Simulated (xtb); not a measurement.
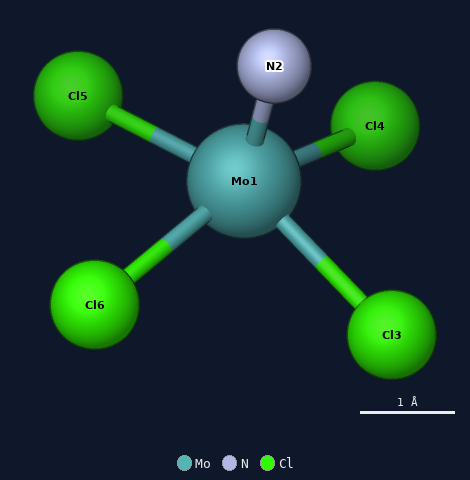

**Figure 1.** The input geometry (ball-and-stick view, seen at a tilt; atoms are numbered from 1 in the order of the input). Sticks mark near contacts. Bond lengths as drawn: Cl–Mo 2.35 Å and Mo–N 1.72 Å.

## Single-point calculation, with input and output: MoNCl4 (charge −2)

The run: single-point calculation of MoNCl4, charge −2, multiplicity 2. Method and program: GFN2-xTB, ALPB solvent woctanol (xtb 6.7.1).

The geometry was optimised with GFN2-xTB/ALPB(woctanol) of charge -1.

### Input (struc.xyz)
```
6

Mo    -0.000024    -0.000027     0.054368
N      0.002308    -0.005227     1.772379
Cl     2.293134     0.014353    -0.459692
Cl    -0.013618     2.295227    -0.449709
Cl    -2.294458    -0.011975    -0.453665
Cl     0.012638    -2.292341    -0.463681
```

### File input.inp
```
$chrg -2
$spin 1
$end
```

Hardware: 1 thread of Arm Neoverse N1, 60 GiB of memory available, shared host.

Command:
```bash
xtb struc.xyz --alpb woctanol --sp -I input.inp | tee out.txt
```

### Log
```
* xtb version 6.7.1
   ID    Z sym.   atoms
    1   42 Mo     1
    2    7 N      2
    3   17 Cl     3-6

           -------------------------------------------------
          |                Calculation Setup                |
           -------------------------------------------------

          program call               : xtb struc.xyz --alpb woctanol --sp -I input.inp
          coordinate file            : struc.xyz
          omp threads                :                     1

           -------------------------------------------------
          |                 G F N 2 - x T B                 |
           -------------------------------------------------

      * Hamiltonian:
        H0-scaling (s, p, d)           1.850000    2.230000    2.230000
        zeta-weighting                 0.500000
      * Dispersion:
        s8                             2.700000
        a1                             0.520000
        a2                             5.000000
        s9                             5.000000
      * Repulsion:
        kExp                           1.500000    1.000000
        rExp                           1.000000
      * Coulomb:
        alpha                          2.000000
        third order                    shell-resolved
        anisotropic                    true
        a3                             3.000000
        a5                             4.000000
        cn-shift                       1.200000
        cn-exp                         4.000000
        max-rad                        5.000000

      * Solvation model:               ALPB
        Solvent                        woctanol
        Parameter file                 internal GFN2-xTB/ALPB
        Dielectric constant                9.8629E+00
        Reference state                gsolv [1 M gas/solution]
        Free energy shift                  2.5121E-03 Eh       1.5764E+00 kcal/mol
        Temperature                        2.9815E+02 K
        Density                            8.3000E-01 kg/L
        Solvent mass                       1.3023E+02 g/mol
        Interaction kernel             P16
        Born radius scaling (c1)           1.6150E+00
        Born radii integrator          GBOBC
        Born offset                        0.0000E+00 a0       0.0000E+00 AA
        H-bond correction              true
        Ion screening                  false
        Surface tension                    1.0000E-05 Eh       1.5569E+01 dyn/cm
        Grid points                               230 per atom

          ...................................................
          :                      SETUP                      :
          :.................................................:
          :  # basis functions                  54          :
          :  # atomic orbitals                  49          :
          :  # shells                           17          :
          :  # electrons                        41          :
          :  max. iterations                   250          :
          :  Hamiltonian                  GFN2-xTB          :
          :  restarted?                      false          :
          :  GBSA solvation                   true          :
          :  PC potential                    false          :
          :  electronic temp.          300.0000000     K    :
          :  accuracy                    1.0000000          :
          :  -> integral cutoff          0.2500000E+02      :
          :  -> integral neglect         0.1000000E-07      :
          :  -> SCF convergence          0.1000000E-05 Eh   :
          :  -> wf. convergence          0.1000000E-03 e    :
          :  Broyden damping             0.4000000          :
          :  net charge                         -2          :
          :  unpaired electrons                  1          :
          ...................................................

 iter      E             dE          RMSdq      gap      omega  full diag
   1    -22.2467737 -0.222468E+02  0.398E+01    3.64       0.0  T
   2    -22.1388434  0.107930E+00  0.553E+01    2.00       1.0  T
   3    -23.2292819 -0.109044E+01  0.215E+01    1.46       1.0  T
   4    -23.9276471 -0.698365E+00  0.596E+00    1.93       1.0  T
   5    -23.8920894  0.355577E-01  0.756E+00    2.09       1.0  T
   6    -22.7372077  0.115488E+01  0.205E+01    2.85       1.0  T
   7    -23.9497524 -0.121254E+01  0.378E+00    2.03       1.0  T
   8    -23.9587834 -0.903093E-02  0.219E+00    2.23       1.0  T
   9    -23.9690396 -0.102562E-01  0.208E+00    2.32       1.0  T
  10    -23.9697002 -0.660621E-03  0.380E-01    2.36       1.0  T
  11    -23.9686156  0.108455E-02  0.678E-01    2.33       1.0  T
  12    -23.9684875  0.128122E-03  0.631E-01    2.33       1.0  T
  13    -23.9694613 -0.973764E-03  0.343E-01    2.34       1.0  T
  14    -23.9695604 -0.991164E-04  0.263E-01    2.35       1.0  T
  15    -23.9697032 -0.142813E-03  0.122E-01    2.37       1.0  T
  16    -23.9697077 -0.454926E-05  0.829E-02    2.37       1.0  T
  17    -23.9697154 -0.761096E-05  0.105E-01    2.38       1.0  T
  18    -23.9697280 -0.126461E-04  0.206E-02    2.38       2.0  T
  19    -23.9697284 -0.404198E-06  0.906E-03    2.38       4.5  T
  20    -23.9697285 -0.111131E-06  0.603E-03    2.38       6.8  T
  21    -23.9697286 -0.566530E-07  0.151E-03    2.38      27.1  T
  22    -23.9697286  0.104469E-08  0.107E-03    2.38      38.3  T
  23    -23.9697286 -0.135683E-08  0.948E-05    2.38     430.8  T
  24    -23.9697286 -0.248015E-10  0.369E-05    2.38    1106.9  T

   *** convergence criteria satisfied after 24 iterations ***

         #    Occupation            Energy/Eh            Energy/eV
      -------------------------------------------------------------
         1        2.0000           -1.0009369             -27.2369
       ...           ...                  ...                  ...
        15        2.0000           -0.3426581              -9.3242
        16        2.0000           -0.3426573              -9.3242
        17        2.0000           -0.3414675              -9.2918
        18        2.0000           -0.2815711              -7.6619
        19        2.0000           -0.2815710              -7.6619
        20        2.0000           -0.2579947              -7.0204
        21        1.0000           -0.2385743              -6.4919 (HOMO)
        22                         -0.1511510              -4.1130 (LUMO)
        23                         -0.1511502              -4.1130
        24                         -0.0972442              -2.6462
        25                         -0.0673195              -1.8319
        26                          0.1123993               3.0585
       ...                                ...                  ...
        49                          0.8557887              23.2872
      -------------------------------------------------------------
                  HL-Gap            0.0874233 Eh            2.3789 eV
             Fermi-level           -0.2215735 Eh           -6.0293 eV

 SCC (total)                   0 d,  0 h,  0 min,  0.024 sec
 SCC setup                      ...        0 min,  0.000 sec (  1.106%)
 Dispersion                     ...        0 min,  0.000 sec (  0.151%)
 classical contributions        ...        0 min,  0.000 sec (  0.032%)
 integral evaluation            ...        0 min,  0.002 sec (  9.177%)
 iterations                     ...        0 min,  0.017 sec ( 72.204%)
 molecular gradient             ...        0 min,  0.004 sec ( 16.196%)
 printout                       ...        0 min,  0.000 sec (  1.063%)

         :::::::::::::::::::::::::::::::::::::::::::::::::::::
         ::                     SUMMARY                     ::
         :::::::::::::::::::::::::::::::::::::::::::::::::::::
         :: total energy             -23.930171364675 Eh    ::
         :: w/o Gsasa/hb/shift       -23.918938828750 Eh    ::
         :: gradient norm              0.044030915407 Eh/a0 ::
         :: HOMO-LUMO gap              2.378909032650 eV    ::
         ::.................................................::
         :: SCC energy               -23.969720668632 Eh    ::
         :: -> isotropic ES            0.409293878396 Eh    ::
         :: -> anisotropic ES         -0.038753380616 Eh    ::
         :: -> anisotropic XC         -0.017810375093 Eh    ::
         :: -> dispersion             -0.010614803547 Eh    ::
         :: -> Gsolv                  -0.209433795725 Eh    ::
         ::    -> Gelec               -0.198201259799 Eh    ::
         ::    -> Gsasa               -0.010408508963 Eh    ::
         ::    -> Ghb                 -0.003336132444 Eh    ::
         ::    -> Gshift               0.002512105481 Eh    ::
         :: repulsion energy           0.039549303957 Eh    ::
         :: add. restraining           0.000000000000 Eh    ::
         :: total charge              -2.000000000000 e     ::
         :::::::::::::::::::::::::::::::::::::::::::::::::::::

           -------------------------------------------------
          |                Property Printout                |
           -------------------------------------------------

    * Orbital Energies and Occupations

         #    Occupation            Energy/Eh            Energy/eV
      -------------------------------------------------------------
         1        2.0000           -1.0009369             -27.2369
       ...           ...                  ...                  ...
         9        2.0000           -0.3670724              -9.9885
        10        2.0000           -0.3670720              -9.9885
        11        2.0000           -0.3622757              -9.8580
        12        2.0000           -0.3582372              -9.7481
        13        2.0000           -0.3582367              -9.7481
        14        2.0000           -0.3485919              -9.4857
        15        2.0000           -0.3426581              -9.3242
        16        2.0000           -0.3426573              -9.3242
        17        2.0000           -0.3414675              -9.2918
        18        2.0000           -0.2815711              -7.6619
        19        2.0000           -0.2815710              -7.6619
        20        2.0000           -0.2579947              -7.0204
        21        1.0000           -0.2385743              -6.4919 (HOMO)
        22                         -0.1511510              -4.1130 (LUMO)
        23                         -0.1511502              -4.1130
        24                         -0.0972442              -2.6462
        25                         -0.0673195              -1.8319
        26                          0.1123993               3.0585
        27                          0.1250173               3.4019
        28                          0.1250181               3.4019
        29                          0.1251006               3.4042
        30                          0.1251316               3.4050
        31                          0.1252959               3.4095
        32                          0.1253947               3.4122
       ...                                ...                  ...
        49                          0.8557887              23.2872
      -------------------------------------------------------------
                  HL-Gap            0.0874233 Eh            2.3789 eV
             Fermi-level           -0.2215735 Eh           -6.0293 eV

     #   Z          covCN         q      C6AA      α(0)
     1  42          4.177     0.490   364.658    39.276
     2   7          0.857    -0.533    34.744     8.559
     3  17          0.845    -0.489   115.297    16.427
     4  17          0.845    -0.489   115.294    16.426
     5  17          0.845    -0.489   115.296    16.426
     6  17          0.845    -0.489   115.299    16.427

 Mol. C6AA /au·bohr⁶  :       4575.559347
 Mol. C8AA /au·bohr⁸  :     257528.598701
 Mol. α(0) /au        :        113.541419

Wiberg/Mayer (AO) data.
largest (>0.10) Wiberg bond orders for each atom

 ---------------------------------------------------------------------------
     #   Z sym  total        # sym  WBO       # sym  WBO       # sym  WBO
 ---------------------------------------------------------------------------
     1  42      6.138 --     2      2.927     4      0.803     5      0.803
                             3      0.803     6      0.803
     2   7      3.129 --     1      2.927
     3  17      0.926 --     1      0.803
     4  17      0.926 --     1      0.803
     5  17      0.926 --     1      0.803
     6  17      0.926 --     1      0.803
 ---------------------------------------------------------------------------

Topologies differ in total number of bonds
Writing topology from bond orders to xtbtopo.mol

molecular dipole:
                 x           y           z       tot (Debye)
 q only:       -0.000       0.001      -0.046
   full:       -0.001       0.002      -0.511       1.298
molecular quadrupole (traceless):
                xx          xy          yy          xz          yz          zz
 q only:       -5.478      -0.000      -5.478       0.023      -0.052      10.956
  q+dip:       -8.759      -0.000      -8.759       0.036      -0.082      17.517
   full:       -8.032      -0.000      -8.032       0.033      -0.075      16.064

           -------------------------------------------------
          | TOTAL ENERGY              -23.930171364675 Eh   |
          | GRADIENT NORM               0.044030915407 Eh/α |
          | HOMO-LUMO GAP               2.378909032650 eV   |
           -------------------------------------------------

------------------------------------------------------------------------
------------------------------------------------------------------------
 total:
 *  cpu-time:     0 d,  0 h,  0 min,  0.036 sec
 * ratio c/w:     0.997 speedup
 SCF:
 *  cpu-time:     0 d,  0 h,  0 min,  0.024 sec
 * ratio c/w:     0.997 speedup
```

### Standard error
```
normal termination of xtb
```

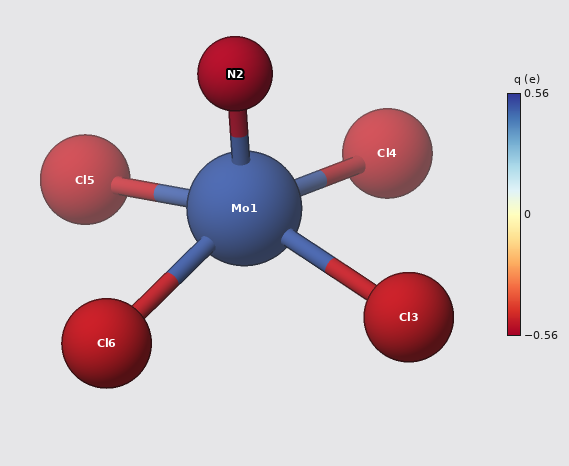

**Figure 2.** Mulliken charges, as the colour of each atom (ball-and-stick view, seen at a tilt; atoms are numbered from 1 in the order of the input). By element: Mo +0.49, N −0.53 and Cl −0.49 e.

### Results in brief

- outcome: converged
- electrons treated: 41
- total energy: −23.930171 hartree
- dispersion energy: −0.010615 hartree
- solvation energy: −0.209434 hartree
- basis functions: 54
- peak memory: 0.074 GiB
